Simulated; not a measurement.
**Nudged elastic band, with input and output: C$_{2}$H$_{6}$BNS**

The run: nudged elastic band of C$_{2}$H$_{6}$BNS. Method and program: RKS PBE/def2-SVP.

It belongs to a series of runs on one base structure; here: band between the two ends. Figures and captions count atoms from 1; the log counts them from 0 in places.

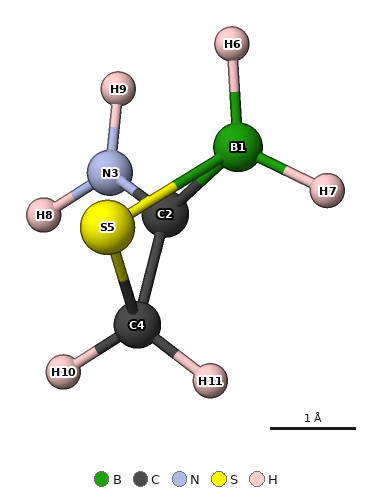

The input geometry (ball-and-stick view, seen at a tilt; atoms are numbered from 1 in the order of the input).

### Results in brief

| quantity | value |
| --- | --- |
| outcome | converged |
| highest image above the start | 1.299 eV |
| highest image above the end | 1.299 eV |
| hardware | 2 threads of Intel Xeon (Granite Rapids), 16 GiB of memory available, shared host |
| wall time | 87 s (CPU time 2.8 min) |
| peak memory | 0.16 GiB |

Whether the highest image is a saddle point, and of what order, was not checked.

### Input file
```yaml
crystal:
  periodic: [false, false, false]
  atoms:
    - { symbol: B, position_ang: [-1.411198, 0.298982, 0.104796] }
    - { symbol: C, position_ang: [0.06237, -0.27387, 0.155705] }
    - { symbol: "N", position_ang: [0.795617, -0.578566, 1.230463] }
    - { symbol: C, position_ang: [0.669404, -0.003736, -1.168733] }
    - { symbol: S, position_ang: [-0.148676, 1.63044, -0.807085] }
    - { symbol: H, position_ang: [-1.893934, 0.67998, 1.16354] }
    - { symbol: H, position_ang: [-2.159851, -0.177643, -0.73685] }
    - { symbol: H, position_ang: [1.817684, -0.617693, 1.19848] }
    - { symbol: H, position_ang: [0.361346, -0.516259, 2.153247] }
    - { symbol: H, position_ang: [1.775993, 0.022988, -1.247587] }
    - { symbol: H, position_ang: [0.196845, -0.521623, -2.025474] }
basis:
  gaussian: { orbitals: def2-SVP }
hamiltonian:
  xc: pbe
neb:
  order_check: false
  images: 7
  f_tol: 0.05
  max_iterations: 60
  initial_path: idpp
  final_atoms:
    - { symbol: B, position_ang: [-1.41131949, 0.29868848, 0.10489492] }
    - { symbol: C, position_ang: [0.0622356, -0.27420665, 0.15563463] }
    - { symbol: "N", position_ang: [0.79565202, -0.57845333, 1.23030149] }
    - { symbol: C, position_ang: [0.66936603, -0.00378496, -1.16863761] }
    - { symbol: S, position_ang: [-0.14912759, 1.63027642, -0.80762908] }
    - { symbol: H, position_ang: [-2.1604313, -0.17761954, -0.73641009] }
    - { symbol: H, position_ang: [-1.89356194, 0.68081875, 1.16344104] }
    - { symbol: H, position_ang: [1.81759708, -0.61825003, 1.19832378] }
    - { symbol: H, position_ang: [0.36192882, -0.51594934, 2.15334311] }
    - { symbol: H, position_ang: [1.77596433, 0.02334236, -1.24715746] }
    - { symbol: H, position_ang: [0.19729643, -0.52186216, -2.02560274] }
```

Launched with:
```bash
dft run input.yaml --threads 2 --pin off --max-ram 3072MiB --backend cpu --events-out ev --progress --plain --runs-dir out
```

### What the program printed
```
Engine: dft, x86_64-unknown-linux-gnu
Functional definition: PBE
  parameter kappa = 0.804
  parameter beta = 0.06672455060314922
  exchange = pbe_x(kappa = kappa, mu = beta*pi^2/3)
  correlation = pbe_c(beta = beta)
1195 factors; their error is unknown
mean field evaluation 1: about -15143.5741 eV, gradient 6.9e1 eV
mean field evaluation 2: about -15112.5977 eV, gradient 1.2e2 eV
mean field evaluation 4: about -15155.4766 eV, gradient 1.4e1 eV
mean field evaluation 8: about -15156.1303 eV, gradient 2.0e-1 eV
mean field evaluation 16: about -15156.0651 eV, gradient 2.1e-3 eV
mean field -15156.06511073 eV, -556.9751196695 hartree, gradient 1.5e-5 eV, S^2 0.000000; 0 other end points of the search recorded, 0 dependent functions left out
the calculation of the forces begins
reference -15156.06514453 eV, -556.9751209116 hartree; 23, 23 occupied and 81, 81 virtual orbitals, 1195 factors
1195 factors; their error is unknown
mean field evaluation 32: about -15156.0651 eV, gradient 5.9e-2 eV
mean field -15156.06511027 eV, -556.9751196526 hartree, gradient 1.5e-5 eV, S^2 0.000000; 0 other end points of the search recorded, 0 dependent functions left out
[... from here on the field's lines of each further geometry are left out, up to the last ...]
NEB iter   1: max|band force component| = 2.710e0 eV/Å  barrier→ = 3.2138 eV  barrier← = 3.2138 eV  Δτ_max = 0.2000 Å  (282 SCF iters)
NEB iter   2: max|band force component| = 2.339e0 eV/Å  barrier→ = 2.2450 eV  barrier← = 2.2450 eV  Δτ_max = 0.1997 Å  (232 SCF iters)
NEB iter   3: max|band force component| = 1.164e0 eV/Å  barrier→ = 1.7822 eV  barrier← = 1.7822 eV  Δτ_max = 0.1995 Å  (235 SCF iters)
NEB iter   4: max|band force component| = 7.641e-1 eV/Å  barrier→ = 1.5260 eV  barrier← = 1.5260 eV  Δτ_max = 0.1994 Å  (233 SCF iters)
NEB iter   5: max|band force component| = 7.415e-1 eV/Å  barrier→ = 1.4598 eV  barrier← = 1.4598 eV  Δτ_max = 0.2000 Å  (224 SCF iters)
NEB iter   6: max|band force component| = 5.552e-1 eV/Å  barrier→ = 1.3786 eV  barrier← = 1.3786 eV  Δτ_max = 0.1237 Å  (223 SCF iters)
NEB iter   7: max|band force component| = 4.527e-1 eV/Å  barrier→ = 1.3253 eV  barrier← = 1.3253 eV  CI = image 5  Δτ_max = 0.0555 Å  (216 SCF iters)
NEB iter   8: max|band force component| = 2.185e-1 eV/Å  barrier→ = 1.3062 eV  barrier← = 1.3062 eV  CI = image 5  Δτ_max = 0.0271 Å  (222 SCF iters)
NEB iter   9: max|band force component| = 1.115e-1 eV/Å  barrier→ = 1.3006 eV  barrier← = 1.3006 eV  CI = image 5  Δτ_max = 0.0227 Å  (223 SCF iters)
NEB iter  10: max|band force component| = 1.678e-1 eV/Å  barrier→ = 1.2989 eV  barrier← = 1.2989 eV  CI = image 5  Δτ_max = 0.0114 Å  (225 SCF iters)
NEB iter  11: max|band force component| = 8.551e-2 eV/Å  barrier→ = 1.2987 eV  barrier← = 1.2987 eV  CI = image 5  Δτ_max = 0.0114 Å  (226 SCF iters)
the calculation of the forces begins
reference -15155.58984344 eV, -556.9576539187 hartree; 23, 23 occupied and 81, 81 virtual orbitals, 1195 factors
1195 factors; their error is unknown
mean field evaluation 864: about -15154.7665 eV, gradient 3.0e-5 eV
mean field -15154.76650333 eV, -556.9273967276 hartree, gradient 3.0e-5 eV, S^2 0.000000; 1 other end points of the search recorded, 0 dependent functions left out
the calculation of the forces begins
reference -15154.76653847 eV, -556.9273980190 hartree; 23, 23 occupied and 81, 81 virtual orbitals, 1195 factors
NEB iter  12: max|band force component| = 2.673e-2 eV/Å  barrier→ = 1.2986 eV  barrier← = 1.2986 eV  CI = image 5  Δτ_max = 0.0000 Å  (427 SCF iters)
```

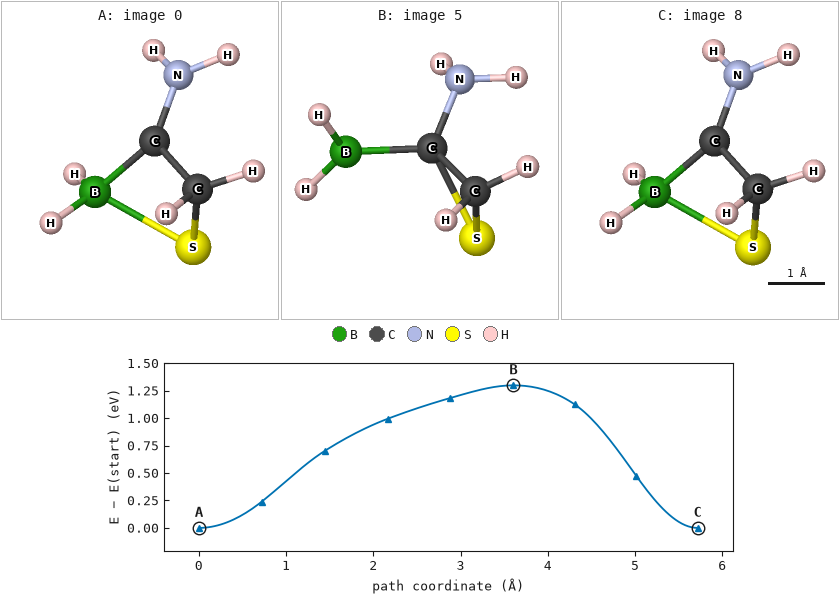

Images of the last band (counted from 0; ball-and-stick, seen at a tilt) above the energy along the path; the line is a cubic interpolation that uses the forces. The highest image is number 5, 1.299 eV above the start and 1.299 eV above the end (the climbing image); start and end have the same energy. The path is 5.72 Å long. The band converged in 12 iterations.

```
Total energy: -15154.76653847 eV, -556.9273980190 hartree
Atom 0 at    -1.539887    -0.027139     0.202062 Å, force     0.002618     0.000206    -0.000669 eV/Å
Atom 1 at     0.019834     0.177469     0.074824 Å, force     0.000190    -0.007004    -0.002038 eV/Å
Atom 2 at     0.724412     0.207211     1.297205 Å, force    -0.005700    -0.001376    -0.003745 eV/Å
Atom 3 at     0.655897    -0.522259    -1.083969 Å, force     0.002188     0.004563     0.004066 eV/Å
Atom 4 at     0.584633     1.274215    -1.407504 Å, force    -0.000959    -0.001491     0.003915 eV/Å
Atom 5 at    -1.926531    -1.095137     0.645052 Å, force     0.002173     0.002843    -0.000162 eV/Å
Atom 6 at    -2.345272     0.820561    -0.124817 Å, force    -0.001284     0.000361     0.000240 eV/Å
Atom 7 at     1.744317     0.225806     1.173153 Å, force     0.001602     0.003205    -0.001099 eV/Å
Atom 8 at     0.455924     0.998197     1.891009 Å, force     0.001391     0.001057     0.001146 eV/Å
Atom 9 at     1.660126    -0.956573    -0.909525 Å, force    -0.000226    -0.001893     0.000204 eV/Å
Atom 10 at     0.032146    -1.159351    -1.736990 Å, force    -0.001992    -0.000472    -0.001858 eV/Å
Dipole moment:     0.184405    -0.134555     0.297853 e Å
this run last wrote the band of iteration 12 to [file]
```

### The last band as extended XYZ (Å, eV, eV/Å)
```
11
Properties=species:S:1:pos:R:3:forces:R:3 image=0 energy=-15156.06511
B    -1.4112    0.2990    0.1048   -0.0013  -0.0026  -0.0024
C     0.0624   -0.2739    0.1557    0.0017  -0.0015   0.0012
N     0.7956   -0.5786    1.2305   -0.0012   0.0004  -0.0080
C     0.6694   -0.0037   -1.1687   -0.0022  -0.0012   0.0027
S    -0.1487    1.6304   -0.8071    0.0007   0.0020  -0.0012
H    -1.8939    0.6800    1.1635   -0.0006   0.0010   0.0007
H    -2.1599   -0.1776   -0.7369    0.0000   0.0010   0.0007
H     1.8177   -0.6177    1.1985    0.0007   0.0000   0.0029
H     0.3613   -0.5163    2.1532    0.0014   0.0000   0.0030
H     1.7760    0.0230   -1.2476    0.0009   0.0005   0.0002
H     0.1968   -0.5216   -2.0255    0.0000   0.0004   0.0001
11
Properties=species:S:1:pos:R:3:forces:R:3 image=1 energy=-15155.82588
B    -1.4409    0.1885    0.1345    0.0650   0.1226  -0.0536
C     0.0518   -0.2564    0.1554    0.0189  -0.1353   0.0105
N     0.8049   -0.4743    1.2644    0.0199  -0.0766   0.0007
C     0.6564   -0.1285   -1.1829    0.0022   0.0041   0.0182
S     0.0635    1.5867   -0.7740   -0.2946  -0.0542   0.0734
H    -1.9860    0.3348    1.2201    0.0923   0.4318  -0.0337
H    -2.1347   -0.0074   -0.8417    0.0151  -0.2293  -0.0236
H     1.8145   -0.3173    1.1948    0.0207  -0.0721   0.0233
H     0.4009   -0.1341    2.1412   -0.0233  -0.1455   0.0127
H     1.7495   -0.2798   -1.2707    0.0422   0.1877  -0.0346
H     0.0858   -0.5692   -2.0205    0.0415  -0.0333   0.0069
11
Properties=species:S:1:pos:R:3:forces:R:3 image=2 energy=-15155.36445
B    -1.5105    0.0427    0.1971    0.0138   0.0407  -0.0024
C     0.0319   -0.0989    0.1489    0.0089  -0.1135  -0.0038
N     0.7950   -0.2958    1.2826    0.0137  -0.0669  -0.0045
C     0.6523   -0.2024   -1.1923    0.0163   0.0123  -0.0034
S     0.3448    1.5851   -0.9630   -0.1698   0.0048   0.0454
H    -2.0762   -0.0728    1.2699   -0.0052   0.3617   0.0926
H    -2.1568    0.1420   -0.8206    0.0303  -0.1988  -0.0796
H     1.8003   -0.1287    1.1747    0.0090  -0.0455   0.0083
H     0.4332    0.1727    2.1185   -0.0248  -0.1116   0.0036
H     1.7082   -0.5313   -1.2077    0.0631   0.1291  -0.0478
H     0.0432   -0.6696   -1.9877    0.0447  -0.0122  -0.0085
11
Properties=species:S:1:pos:R:3:forces:R:3 image=3 energy=-15155.07166
B    -1.5313   -0.0304    0.2043   -0.0057   0.0056   0.0128
C     0.0175    0.0700    0.1438    0.0039  -0.0428  -0.0068
N     0.7830   -0.1036    1.3021    0.0084  -0.0408  -0.0032
C     0.6326   -0.2889   -1.1734    0.0066   0.0226  -0.0049
S     0.5486    1.5180   -1.1283   -0.0465   0.0139   0.0180
H    -2.0572   -0.5266    1.1827   -0.0433   0.1852   0.1364
H    -2.2059    0.3231   -0.7363    0.0350  -0.1326  -0.1124
H     1.7882    0.0468    1.1625    0.0062  -0.0116  -0.0042
H     0.4626    0.4755    2.0844   -0.0101  -0.0706   0.0112
H     1.6341   -0.7544   -1.0947    0.0272   0.0509  -0.0309
H    -0.0067   -0.7865   -1.9268    0.0182   0.0202  -0.0160
11
Properties=species:S:1:pos:R:3:forces:R:3 image=4 energy=-15154.88150
B    -1.5261   -0.0480    0.1861    0.0056  -0.0063  -0.0010
C     0.0160    0.1831    0.1281   -0.0053   0.0056   0.0070
N     0.7629    0.0672    1.3170    0.0171  -0.0212   0.0102
C     0.6137   -0.3974   -1.1277   -0.0153   0.0255  -0.0012
S     0.6395    1.4083   -1.2556    0.0134   0.0185   0.0266
H    -1.9502   -0.9097    0.9336   -0.0031   0.0714   0.1263
H    -2.2900    0.5656   -0.5261    0.0176  -0.0970  -0.1563
H     1.7735    0.1671    1.1636    0.0115   0.0098  -0.0113
H     0.4778    0.7588    2.0179    0.0097  -0.0468   0.0253
H     1.5839   -0.9115   -0.9755   -0.0257  -0.0019  -0.0086
H    -0.0355   -0.9406   -1.8410   -0.0256   0.0424  -0.0170
11
Properties=species:S:1:pos:R:3:forces:R:3 image=5 energy=-15154.76650
B    -1.5399   -0.0271    0.2021    0.0026   0.0002  -0.0007
C     0.0198    0.1775    0.0748    0.0002  -0.0070  -0.0020
N     0.7244    0.2072    1.2972   -0.0057  -0.0014  -0.0037
C     0.6559   -0.5223   -1.0840    0.0022   0.0046   0.0041
S     0.5846    1.2742   -1.4075   -0.0010  -0.0015   0.0039
H    -1.9265   -1.0951    0.6451    0.0022   0.0028  -0.0002
H    -2.3453    0.8206   -0.1248   -0.0013   0.0004   0.0002
H     1.7443    0.2258    1.1732    0.0016   0.0032  -0.0011
H     0.4559    0.9982    1.8910    0.0014   0.0011   0.0011
H     1.6601   -0.9566   -0.9095   -0.0002  -0.0019   0.0002
H     0.0321   -1.1594   -1.7370   -0.0020  -0.0005  -0.0019
11
Properties=species:S:1:pos:R:3:forces:R:3 image=6 energy=-15154.94059
B    -1.5310    0.0029    0.1665    0.0062   0.0189  -0.0440
C     0.0420    0.0968    0.1228    0.0099  -0.0780   0.0204
N     0.7659    0.3320    1.2867    0.0319   0.0369   0.0221
C     0.6793   -0.6291   -1.0044    0.0266  -0.0469   0.0584
S     0.3419    1.0958   -1.5484   -0.1830  -0.0808  -0.0581
H    -2.0082   -1.1158    0.2692   -0.0738  -0.0182  -0.3631
H    -2.2686    0.9636    0.1724    0.0676   0.1447   0.2702
H     1.7831    0.3695    1.1640    0.0305   0.0610   0.0106
H     0.4353    1.1232    1.8450   -0.0089   0.0218   0.0076
H     1.7425   -0.9170   -0.9006    0.0597   0.0505  -0.0268
H     0.0833   -1.3788   -1.5529    0.0334  -0.1098   0.1028
11
Properties=species:S:1:pos:R:3:forces:R:3 image=7 energy=-15155.58981
B    -1.4768    0.0724    0.0317    0.0882   0.1320  -0.2463
C     0.0722   -0.0081    0.2433    0.0515  -0.1950   0.2154
N     0.8205    0.4547    1.2747    0.0922   0.0782   0.0149
C     0.6852   -0.7111   -0.9094    0.0086  -0.0577   0.1067
S    -0.0238    0.8450   -1.6129   -0.5808  -0.2894  -0.0069
H    -2.0110   -1.0301   -0.0584   -0.0281   0.1678  -0.6676
H    -2.1788    1.0196    0.3232    0.1709   0.1284   0.3268
H     1.8342    0.5040    1.1542    0.0832   0.0863   0.0364
H     0.4197    1.2120    1.8303   -0.0137  -0.0274   0.0843
H     1.7843   -0.8438   -0.9225    0.0539   0.1637  -0.1066
H     0.1400   -1.5716   -1.3338    0.0740  -0.1870   0.2429
11
Properties=species:S:1:pos:R:3:forces:R:3 image=8 energy=-15156.06511
B    -1.4113    0.2987    0.1050   -0.0008   0.0027  -0.0024
C     0.0623   -0.2742    0.1557    0.0004   0.0018   0.0019
N     0.7958   -0.5783    1.2303   -0.0027  -0.0014  -0.0022
C     0.6693   -0.0039   -1.1687   -0.0019  -0.0020  -0.0022
S    -0.1492    1.6302   -0.8078    0.0007   0.0002  -0.0003
H    -2.1605   -0.1777   -0.7362   -0.0003  -0.0008   0.0001
H    -1.8935    0.6809    1.1635   -0.0013  -0.0013   0.0017
H     1.8177   -0.6181    1.1982    0.0050   0.0007   0.0004
H     0.3621   -0.5157    2.1534   -0.0010  -0.0004   0.0016
H     1.7759    0.0232   -1.2473    0.0012  -0.0003  -0.0001
H     0.1971   -0.5221   -2.0256    0.0006   0.0008   0.0016
```
